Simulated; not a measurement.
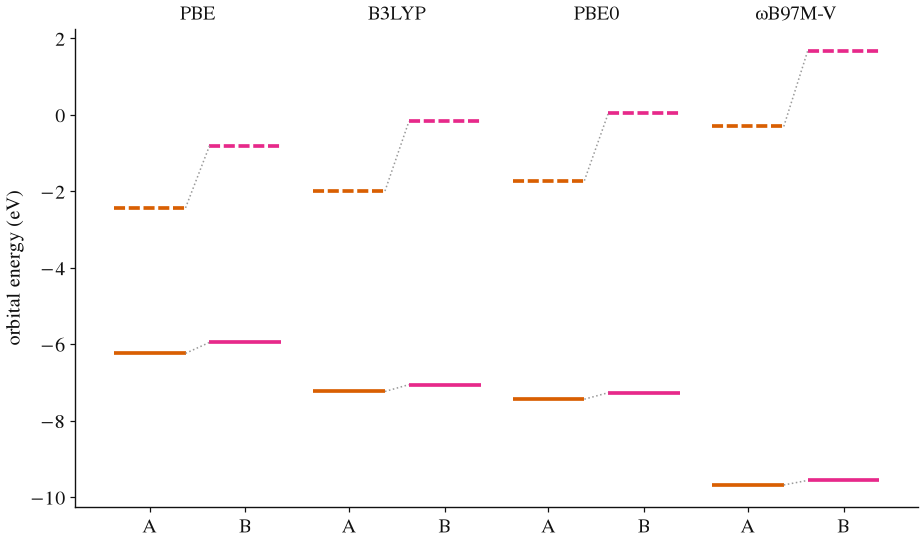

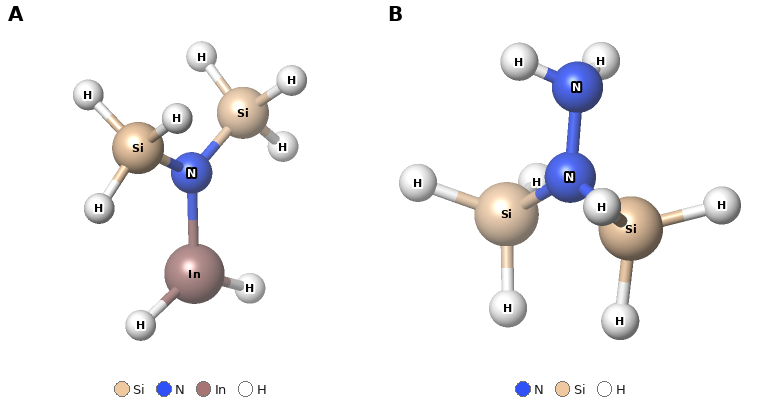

One change: A, InSi₂NH₈ (SMILES [SiH3][N]([SiH3])[InH2]), becomes B, Si₂N₂H₈ (SMILES NN([SiH3])[SiH3]). InH₂ on N is replaced by NH₂. HOMO (solid) and LUMO (dashed) computed in def2-TZVPP at PBE0-D4/def2-TZVP geometries, both minima by their frequencies, gas phase. Empty levels above zero depend strongly on the basis.

What does the change do to HOMO and LUMO?

PBE: the HOMO rises by 0.29 eV, the LUMO rises by 1.62 eV, and the separation goes from 3.80 to 5.14 eV. B3LYP: the HOMO rises by 0.18 eV, the LUMO rises by 1.82 eV, and the separation goes from 5.24 to 6.88 eV. PBE0: the HOMO rises by 0.17 eV, the LUMO rises by 1.76 eV, and the separation goes from 5.72 to 7.31 eV. ωB97M-V: the HOMO rises by 0.12 eV, the LUMO rises by 1.98 eV, and the separation goes from 9.38 to 11.24 eV.

Do the functionals agree on the effect?

They agree on the direction for both levels; the HOMO shift lies between 0.12 and 0.29 eV and the LUMO shift between 1.62 and 1.98 eV, while the separations themselves differ by up to 6.1 eV between functionals.

Known limits of this run: core potentials past krypton; spin-orbit coupling is left out, and with In it can shift these values.
